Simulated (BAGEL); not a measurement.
**HF/def2-SVP (density fitting with svp-jkfit) run of CH2BN (BH2(CN))**

What is the energy change on altering one bond length of CH2BN (BH2(CN)) at HF/def2-SVP (density fitting with svp-jkfit)? 

The results are computed with BAGEL 1.2.2.

5 further runs of the same task are left out: 1 that didn't finish, 4 set aside as unsound or not needed.

### Step 1. The structure to begin with

The species is CH2BN (5 atoms), meant as a singlet with charge 0. SMILES: `[H]B([H])C#N`. The shape is that of a GFN2-xTB optimisation.

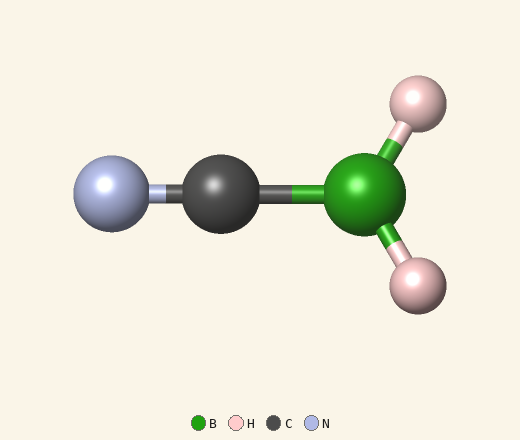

Viewed from a chosen angle; boron green, hydrogen pink, carbon dark grey, nitrogen light blue.

### Step 2. Energy and forces at HF/def2-SVP (density fitting with svp-jkfit)

calc.json reads:

```json
{ "bagel" : [

{
  "title" : "molecule",
  "basis" : "svp",
  "df_basis" : "svp-jkfit",
  "angstrom" : false,
  "geometry" : [
    { "atom" : "B", "xyz" : [     0.57398541,     0.99694391,     0.01606267 ] },
    { "atom" : "H", "xyz" : [     2.77574312,     0.95618252,     0.11020883 ] },
    { "atom" : "H", "xyz" : [    -0.56364861,     2.88372207,    -0.05096591 ] },
    { "atom" : "C", "xyz" : [    -0.85164287,    -1.47702884,    -0.02277120 ] },
    { "atom" : "N", "xyz" : [    -1.93443704,    -3.35981967,    -0.05253439 ] }
  ]
},

{
  "title" : "force",
  "method" : [
    { "title" : "hf", "maxiter" : 60 }
  ]
}

]}
```

Command:

```sh
$ BAGEL_NUM_THREADS=1 BAGEL calc.json > calc.out
```

The program printed:

```text
* using 1 threads per process

  ===============================================================
  ===============================================================

  *** Geometry ***

  { "atom" : "B", "xyz" : [      0.573985,      0.996944,      0.016063 ] },
  { "atom" : "H", "xyz" : [      2.775743,      0.956183,      0.110209 ] },
  { "atom" : "H", "xyz" : [     -0.563649,      2.883722,     -0.050966 ] },
  { "atom" : "C", "xyz" : [     -0.851643,     -1.477029,     -0.022771 ] },
  { "atom" : "N", "xyz" : [     -1.934437,     -3.359820,     -0.052534 ] },

  Number of auxiliary basis functions:      263

  Since a DF basis is specified, we compute 2- and 3-index integrals:
    o Being stored without compression. Storage requirement is 0.006 GB

  Number of basis functions:       52
  Number of electrons      :       20

    * METHOD: MOLECULE                             0.04

  The gradients will be computed analytically.

  *** RHF ***

  === Nuclear Repulsion ===
    46.5350063481

      * DIIS with orbital gradients will be used.

  === RHF iteration (svp) ===
      0       -117.95880086          0.01901643           0.01
      1       -118.01035082          0.01522701           0.01
      2       -118.04616884          0.00262824           0.01
      3       -118.04792618          0.00066376           0.01
      4       -118.04803771          0.00016508           0.01
      5       -118.04805384          0.00008174           0.01
      6       -118.04805924          0.00003779           0.01
      7       -118.04806053          0.00001651           0.01
      8       -118.04806072          0.00000409           0.00
      9       -118.04806073          0.00000080           0.00
     10       -118.04806073          0.00000018           0.01
     11       -118.04806073          0.00000006           0.01
     12       -118.04806073          0.00000003           0.00
     13       -118.04806073          0.00000001           0.00
     14       -118.04806073          0.00000001           0.00
    * SCF iteration converged.

    * Permanent dipole moment:
           (   -0.575873,    -1.000500,    -0.016107) a.u.

  * Nuclear energy gradient

    o Atom   0
        x         -0.0057135807
        y         -0.0100063142
        z         -0.0000861263
    o Atom   1
        x         -0.0137202143
        y         -0.0000451336
        z         -0.0006134225
    o Atom   2
        x          0.0068198830
        y         -0.0118839871
        z          0.0003777726
    o Atom   3
        x          0.0287487466
        y          0.0500575169
        z          0.0007656766
    o Atom   4
        x         -0.0161348346
        y         -0.0281220820
        z         -0.0004439004
  * Gradient computed with                              0.25

    * METHOD: FORCE                                0.38

  ===============================================================
```

Run time: 0.58 s. Hardware: 1 thread of Arm Neoverse V2, shared host.

### Step 3. The distorted shape

input.json reads:

```json
{ "bagel": [

{
  "title": "molecule",
  "basis": "svp",
  "df_basis": "svp-jkfit",
  "geometry": [
    { "atom": "B", "xyz": [     1.14276085,     0.05362476,     0.04957508 ] },
    { "atom": "H", "xyz": [     3.34451855,     0.01286337,     0.14372123 ] },
    { "atom": "H", "xyz": [    -0.56364861,     2.88372207,    -0.05096591 ] },
    { "atom": "C", "xyz": [    -0.28286743,    -2.42034799,     0.01074120 ] },
    { "atom": "N", "xyz": [    -1.36566161,    -4.30313882,    -0.01902198 ] }
  ]
},

{
  "title": "force",
  "method": [
    { "title": "hf", "maxiter": 60 }
  ]
}

]}
```

Command:

```sh
$ BAGEL_NUM_THREADS=1 BAGEL input.json > input.out
```

The program printed:

```text
* using 1 threads per process

  ===============================================================
  ===============================================================

  *** Geometry ***

  { "atom" : "B", "xyz" : [      1.142761,      0.053625,      0.049575 ] },
  { "atom" : "H", "xyz" : [      3.344519,      0.012863,      0.143721 ] },
  { "atom" : "H", "xyz" : [     -0.563649,      2.883722,     -0.050966 ] },
  { "atom" : "C", "xyz" : [     -0.282867,     -2.420348,      0.010741 ] },
  { "atom" : "N", "xyz" : [     -1.365662,     -4.303139,     -0.019022 ] },

  Number of auxiliary basis functions:      263

  Since a DF basis is specified, we compute 2- and 3-index integrals:
    o Being stored without compression. Storage requirement is 0.006 GB

  Number of basis functions:       52
  Number of electrons      :       20

    * METHOD: MOLECULE                             0.04

  The gradients will be computed analytically.

  *** RHF ***

  === Nuclear Repulsion ===
    45.3554105448

      * DIIS with orbital gradients will be used.

  === RHF iteration (svp) ===
      0       -117.87629217          0.01999701           0.01
      1       -117.93320365          0.01647094           0.01
      2       -117.97566331          0.00278958           0.01
      3       -117.97783074          0.00075133           0.01
      4       -117.97797842          0.00017638           0.01
      5       -117.97799663          0.00008852           0.01
      6       -117.97800300          0.00004293           0.00
      7       -117.97800473          0.00001755           0.01
      8       -117.97800498          0.00000425           0.00
      9       -117.97800498          0.00000104           0.00
     10       -117.97800498          0.00000027           0.00
     11       -117.97800498          0.00000008           0.01
     12       -117.97800498          0.00000004           0.01
     13       -117.97800498          0.00000002           0.00
     14       -117.97800498          0.00000001           0.00
     15       -117.97800498          0.00000000           0.00
    * SCF iteration converged.

    * Permanent dipole moment:
           (   -0.701008,    -0.689178,    -0.024333) a.u.

  * Nuclear energy gradient

    o Atom   0
        x          0.0424929738
        y         -0.0831082430
        z          0.0026773022
    o Atom   1
        x         -0.0117260382
        y         -0.0066742939
        z         -0.0004643386
    o Atom   2
        x         -0.0457883024
        y          0.0766999989
        z         -0.0027209682
    o Atom   3
        x          0.0320721915
        y          0.0408449160
        z          0.0009949755
    o Atom   4
        x         -0.0170508247
        y         -0.0277623779
        z         -0.0004869709
  * Gradient computed with                              0.25

    * METHOD: FORCE                                0.39

  ===============================================================
```

Wall time 0.6 s (1 thread of Arm Neoverse V2, shared host).

### Step 4. Summary of results

Level: HF/def2-SVP (density fitting with svp-jkfit).

| quantity | value |
| --- | --- |
| first shape: total energy | -118.04806 Eh |
| first shape: dipole moment | 2.93 D |
| first shape: largest force on an atom | 2.969 eV/Å |
| distorted shape: total energy | -117.97800 Eh |
| distorted shape: dipole moment | 2.50 D |
| distorted shape: largest force on an atom | 4.802 eV/Å |
| energy change with the B1–H3 bond stretched from 1.166 to 1.750 Å | 1.906 eV |

With the B1–H3 bond stretched from 1.166 to 1.750 Å the energy rises by 1.91 eV (44 kcal/mol). The first shape isn't relaxed at this level, so the change isn't measured from a minimum. The largest force (first shape) is 2.97 eV/Å: the shape isn't a stationary point for this species at this level.
